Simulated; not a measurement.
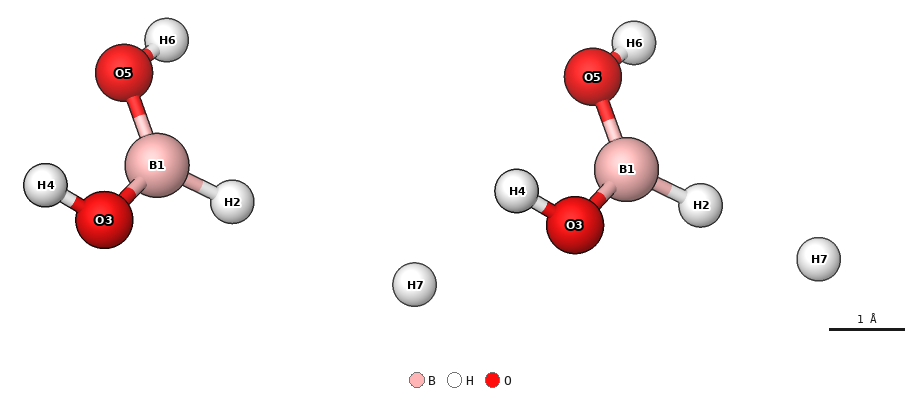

Two geometries of BH₄O₂ (multiplicity 2), drawn at one scale. One is the start of a relaxation, the other its converged end. The picture is a ball-and-stick view, seen from a free direction.

All numbers below come from UKS B3LYP/def2-SVP. Settings: collinear spin; force threshold 0.03 eV/Å; at most 50 steps.

Which one is relaxed?

Answer. The left one is the relaxed one. The run was meant to prepare an end point of a later path (reaction) calculation, from a guessed geometry; whether the relaxed structure still is that end point isn't judged here. The energy falls by 0.036 eV in 10 geometry steps. Largest force component: 0.34 eV/Å at the start, 0.025 eV/Å at the end. The largest move after the best rigid fit is that of H7, 0.90 Å. By element the largest moves are H 0.90 Å, O 0.17 Å, B 0.16 Å. Some distances before and after: B1–H2 1.202 → 1.209 Å.

Timing: the B3LYP/def2-SVP relaxation behind this (7 atoms in its input) took 21 s of wall time on one thread of Arm Neoverse V2, with a peak memory of 0.13 GiB. The host was shared, and the program was a development build.
